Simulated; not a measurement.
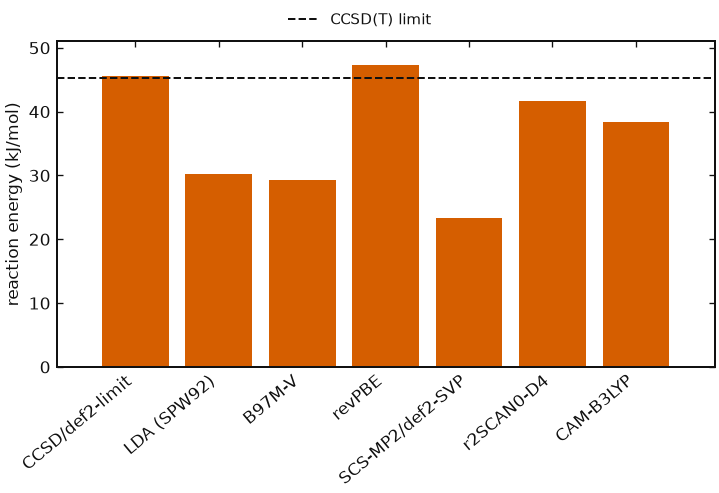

Electronic reaction energy of C₃H₉GaS₂ (C[CH](C)[Ga]([SH])[SH]) + InNH₂Cl₂ ([NH2][In]([Cl])[Cl]) → C₃H₈Cl₂InN (CC(C)[NH][In]([Cl])[Cl]) + GaH₃S₂ ([SH][GaH][SH]) (SMILES in brackets) at several levels (functionals in def2-TZVPP unless a basis is named), isolated molecules at PBE0-D4 triple-zeta geometries, minima by their frequencies, no zero-point or thermal terms. The line is frozen-core CCSD(T) at the basis limit (MP2 extrapolated from triple and quadruple zeta, plus CCSD(T) less MP2 in a smaller set). No dispersion term is added to revPBE and CAM-B3LYP. The distance of SCS-MP2/def2-SVP to the limit includes basis error. Core potentials past Kr.

What do zero-point energy and temperature add?

Answer. Zero-point change −3.8 kJ/mol; at 298.15 K and 1 bar the CCSD(T) limit plus thermal terms gives an enthalpy of reaction of 39.5 and a free energy of 45.8 kJ/mol (harmonic PBE0-D4 modes, ideal gas).

Give the values.

Answer.
| level | kJ/mol | less CCSD(T) limit |
| --- | --- | --- |
| CCSD/def2-limit | 45.5 | 0.2 |
| LDA (SPW92) | 30.2 | −15.1 |
| B97M-V | 29.3 | −16.0 |
| revPBE | 47.2 | 2.0 |
| SCS-MP2/def2-SVP | 23.3 | −22.0 |
| r2SCAN0-D4 | 41.7 | −3.6 |
| CAM-B3LYP | 38.3 | −6.9 |
| CCSD(T) limit | 45.3 | 0.0 |

Note: no scalar relativity up to krypton; outer-core shells are correlated without core-valence functions, which makes the correlated values less sure; spin-orbit coupling is left out, and with In it can shift these values; one conformer of each flexible molecule.
